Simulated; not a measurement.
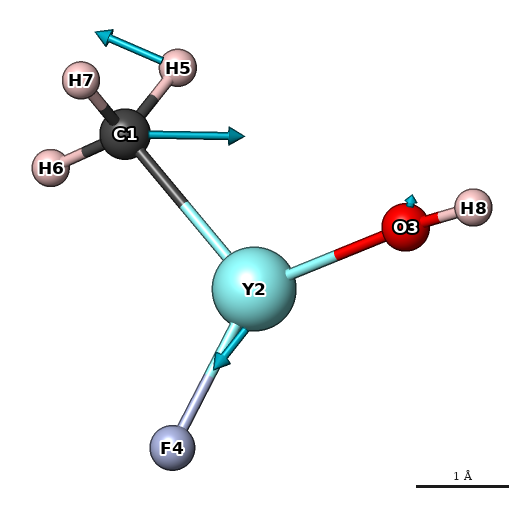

Arrows show the forces on the atoms, 20 Å of arrow for 1 eV/Å; forces under a tenth of the largest aren't drawn. The species is neutral and a spin singlet. Level of theory: PBE0-D4/def2-TZVP.

Q: On which atom is the force largest, and how large is it?

A: On C1: 0.05 eV/Å.

List the force components in the frame of the picture (x right, y up, z towards the viewer), in eV/Å.

```tsv
atom	Fx	Fy	Fz
C1	0.05	0.00	0.00
Y2	−0.02	−0.02	0.01
O3	0.00	0.01	0.00
F4	0.00	0.00	0.00
H5	−0.04	0.02	−0.01
H6	0.00	0.00	0.00
H7	0.00	0.00	0.00
H8	0.00	0.00	0.00
```

Run time: the run behind this (8 atoms in its input) needed 12 s of wall time on 4 threads (processor not recorded). The program was a development build.
